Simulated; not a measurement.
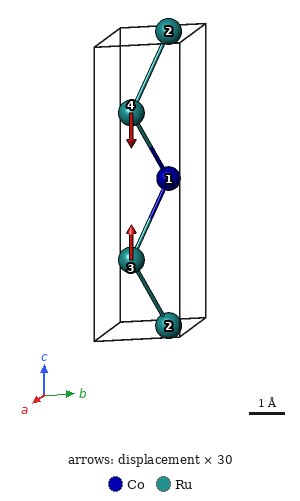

This is a relaxation of crystalline CoRu3 (a generated structure, set up in P-6m2) (coarse preliminary run). The starting structure is drawn; red arrows show the displacements (the part carried along by the change of the cell is left out), magnified 30 times.

A ball-and-stick model of the cell of the calculation, seen from a free direction.

All numbers below come from DFT PBE, scalar-relativistic, plane waves, PAW. (plane-wave cutoff 420 eV; k-point mesh 6 × 6 × 2; occupations gaussian; smearing width 0.1 eV; collinear spin; cell and atoms relaxed; force threshold 0.04 eV/Å; at most 70 steps)

Q: What did the optimiser do to the structure, and how much energy did it gain?

A: The largest moves relative to the cell, 0.036 Å, are those of Ru3 and Ru4. Ru3 goes along +c. Co stays in place. The drawn cell changes as follows: a = b 2.566 → 2.694 Å (+5.0 %), c 8.867 → 8.400 Å (−5.3 %); the volume changes by +4.4 %. Among the contacts that change: Co1–Co1 2.566 → 2.694 Å, Ru2–Ru2 2.566 → 2.694 Å, Co1–Ru3 2.666 → 2.584 Å, Ru2–Ru3 2.666 → 2.642 Å. The space group stays P-6m2 (No. 187). Over 3 accepted moves (4 points after the start) the energy falls by 151 meV per atom. Largest force component: 0.31 eV/Å at the start, 0.013 eV/Å at the end. Pressure: 18.24 GPa at the start and 0.03 GPa at the end. At 1 point the geometry stayed and the basis and grid were re-selected for the new cell (energy shift of 0.8 meV per atom at most each time).

Limits of the set-up: the k-point mesh may be coarse for a cell with partly filled bands.

The PBE cell relaxation behind this (4 atoms in its input) took 14 s of wall time on 4 threads of Intel Xeon at 2.7 GHz, with a peak memory of 0.42 GiB. Command: `dft run input.yaml --threads 4 --pin off --max-ram 8192MiB --backend cpu --events-out ev --progress --plain --runs-dir out`. The host was shared, so the time is rough. The program was a development build.
